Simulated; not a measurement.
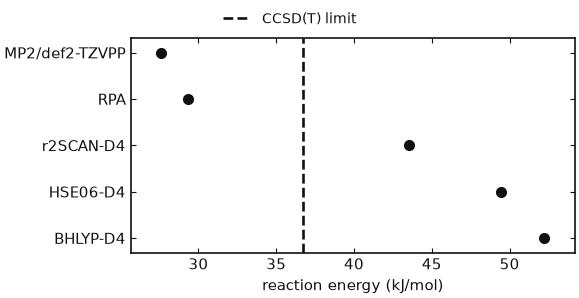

Electronic reaction energy of GeBrCl ([Cl][Ge][Br]) [singlet] + C₂H₇N (CNC) → C₂H₆ClGeN (C[N](C)[Ge][Cl]) [singlet] + HBr (Br) (SMILES in brackets) at several levels (functionals in def2-TZVPP unless a basis is named), isolated molecules at PBE0-D4 triple-zeta geometries, minima by their frequencies, no zero-point or thermal terms. The line is frozen-core CCSD(T) at the basis limit (MP2 extrapolated from triple and quadruple zeta, plus CCSD(T) less MP2 in a smaller set). RPA holds a correlation term that converges slowly with the basis, so part of the distance to the limit is basis error. The distance of MP2/def2-TZVPP to the limit includes basis error. The limit lies 5.6 kJ/mol from CCSD(T)/def2-TZVPP, so the line itself is uncertain by a part of that.

Q: What range do the values span, the line included?

A: From 27.6 kJ/mol (MP2/def2-TZVPP) to 52.2 kJ/mol (BHLYP-D4).

Q: Give the values.

A:
```csv
level,kJ/mol,less CCSD(T) limit
MP2/def2-TZVPP,27.6,−9.1
RPA,29.3,−7.4
r2SCAN-D4,43.5,6.8
HSE06-D4,49.4,12.7
BHLYP-D4,52.2,15.5
CCSD(T) limit,36.7,0.0
```

Caveats: no scalar relativity up to krypton; outer-core shells are correlated without core-valence functions, which makes the correlated values less sure; one conformer of each flexible molecule.
